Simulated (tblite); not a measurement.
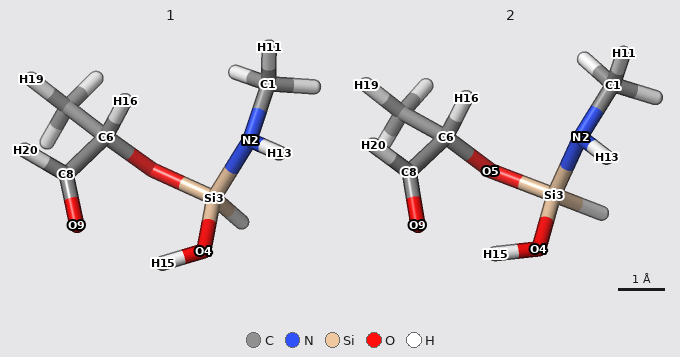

Two geometries of C4H11NO3Si, drawn at one scale. One is the start of a relaxation, the other its converged end. Style: stick. Shown at a tilt.

Level of theory: GFN2-xTB geometry optimisation, gas phase (tblite). 

Q: Which geometry has the lower energy?

A: Structure 1 is the relaxed one. The atom that moves furthest after the best rigid fit is an H atom (0.49 Å). Largest moves by element: H 0.49 Å, N 0.22 Å, O 0.20 Å, C 0.17 Å, Si 0.13 Å. Among the contacts that change: N–Si 1.682 → 1.724 Å, C–O 1.237 → 1.199 Å, H–O 0.984 → 0.959 Å, C–O 1.413 → 1.388 Å. Among the angles between lasting bonds that change: O–Si–H 112.3° → 97.2°, Si–N–H 105.0° → 116.3°, N–Si–H 108.9° → 119.4°. Among other motions, groups turn about O–Si by about 20°. After 124 geometry steps the energy has fallen by 9.89 kcal/mol.

The GFN2-xTB geometry optimisation behind this (20 atoms in its input) took 1.7 s of wall time on one thread of Arm Neoverse N1, with a peak memory of 0.18 GiB. The host was shared with other jobs, which can slow a run.
